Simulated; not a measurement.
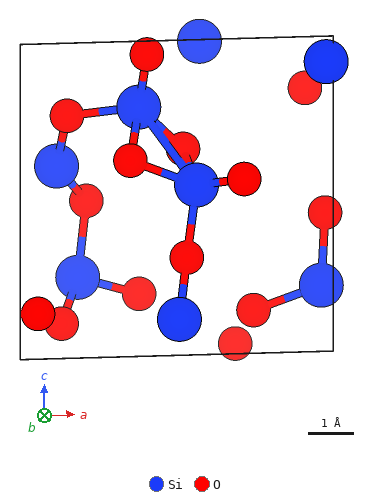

Starting frame of a dynamics run of an amorphous cell of composition Si4O7 (22 atoms in the cell). It starts from the last geometry of an earlier run, with fresh velocities. Style: ball-and-stick. Shown: the simulation cell, along the b axis. Bonds to atoms that aren't drawn are left out.

All numbers below come from an electronic-structure code, DFT PBE, scalar-relativistic, plane waves, PAW.

Input
```yaml
crystal:
  lattice:
    - [7.084207, 0.066361, 0.097276]
    - [0.066361, 6.97409, -0.035855]
    - [0.097276, -0.035855, 7.132386]
  atoms:
    - { symbol: Si, position: [0.5044477768, 0.1319570901, 0.1100104451] }
    - { symbol: Si, position: [0.5590648341, 0.2088107868, 0.5348077685] }
    - { symbol: Si, position: [0.5685073152, 0.7377543872, 0.990557039] }
    - { symbol: Si, position: [0.3745251213, 0.3866239754, 0.7871704416] }
    - { symbol: Si, position: [0.1116857619, 0.6789204285, 0.60718393] }
    - { symbol: Si, position: [0.179320452, 0.8785409625, 0.2522426751] }
    - { symbol: Si, position: [0.9733723251, 0.029135555, 0.9149478185] }
    - { symbol: Si, position: [0.9577739315, 0.5907301379, 0.2061835306] }
    - { symbol: O, position: [0.2068196392, 0.8661946501, 0.4943586291] }
    - { symbol: O, position: [0.3478216164, 0.1807626396, 0.6180588045] }
    - { symbol: O, position: [0.7412112917, 0.6356418161, 0.1328581584] }
    - { symbol: O, position: [0.5280684367, 0.236353255, 0.3054706715] }
    - { symbol: O, position: [0.1280497846, 0.7172557783, 0.1068151127] }
    - { symbol: O, position: [0.145010294, 0.50414543, 0.7658434109] }
    - { symbol: O, position: [0.9055196484, 0.8100876201, 0.8336127334] }
    - { symbol: O, position: [0.6827824131, 0.983750205, 0.0283986166] }
    - { symbol: O, position: [0.4005709581, 0.2431304177, 0.9532975161] }
    - { symbol: O, position: [0.0525530781, 0.0688639877, 0.1397586637] }
    - { symbol: O, position: [0.5158292398, 0.4606489539, 0.6506745035] }
    - { symbol: O, position: [0.3756233293, 0.9392881404, 0.1946444848] }
    - { symbol: O, position: [0.9698019897, 0.5992983944, 0.4361901444] }
    - { symbol: O, position: [0.711430445, 0.0484901252, 0.5496982746] }
  symmetry: { detect: false }
basis:
  ecutwfc: 420
  xc_grid: 1
kpoints:
  mp_grid: { grid: [1, 1, 1], shift: [0.25, 0.25, 0.25] }
hamiltonian:
  xc: pbe
scf:
  occupations: { method: fermi_dirac, width: 0.1379 }
  lower_state_search: "off"
  convergence: { dr2_threshold: 1.0e-05 }
output:
  forces: true
  stress: true
md:
  timestep: 2.0
  n_steps: 157
  ensemble: nvt_langevin
  friction: 0.03
  temperature: 1600.0
  initial_velocities: maxwell_boltzmann
  seed: 87097
```

Run as
```bash
dft run input.yaml --threads 2 --pin off --max-ram 5120MiB --backend cpu --events-out ev --progress --plain --runs-dir out
```

What does the trajectory do?

Answer. The mean temperature in the second half is 1734 K (standard deviation 214 K). The potential energy still changes at the end, so equilibrium isn't shown. The potential energy in the second half lies on average 289 meV per atom below the first frame. The mean pressure there is −0.3 GPa. Root-mean-square distances from the starting positions over the second half, with the common drift of all atoms taken out: Si 0.70 Å, O 0.62 Å. Against the typical shortest distance between atoms in the first frame, about 1.6 Å these are large excursions, but over 314 fs one can't yet tell strong vibration from the start of diffusion. 3 of the 22 free atoms end more than three quarters of that spacing from the start. Bond changes: 3 O–Si bonds form between 94 fs and 258 fs; 3 O–Si bonds break between 112 fs and 254 fs.

Along the run (each row but the first and the last is the mean over the interval that it begins):

| time (fs) | potential energy (meV/atom) | T (K) | p (GPa) |
| --- | --- | --- | --- |
| 0.0 | 0.0 | 1527 | 0.7 |
| 38.0 | -204.3 | 1655 | -1.0 |
| 76.0 | -215.4 | 1589 | -2.0 |
| 114.0 | -194.2 | 1545 | -3.5 |
| 152.0 | -237.1 | 1639 | -2.7 |
| 190.0 | -272.2 | 1672 | -1.2 |
| 228.0 | -297.9 | 1783 | 1.7 |
| 266.0 | -309.7 | 1788 | -0.2 |
| 304.0 | -366.5 | 1926 | 1.5 |

The paths of the atoms:

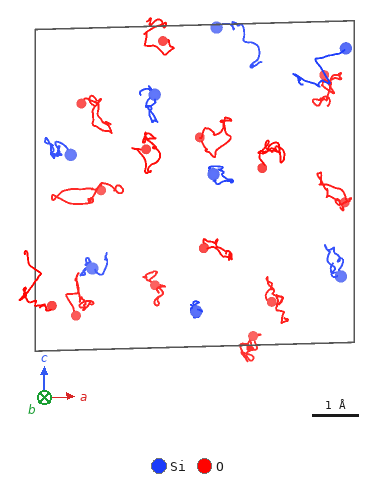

Limits of the set-up: the periodic images lie only 7.0 Å apart, so the values are limited by the cell's size.

Cost: the PBE dynamics run behind this (22 atoms in its input) needed 3.9 min (wall time) on 2 threads of Arm Neoverse V2, with a peak memory of 0.44 GiB. The host was shared with other jobs. The program was a development build.
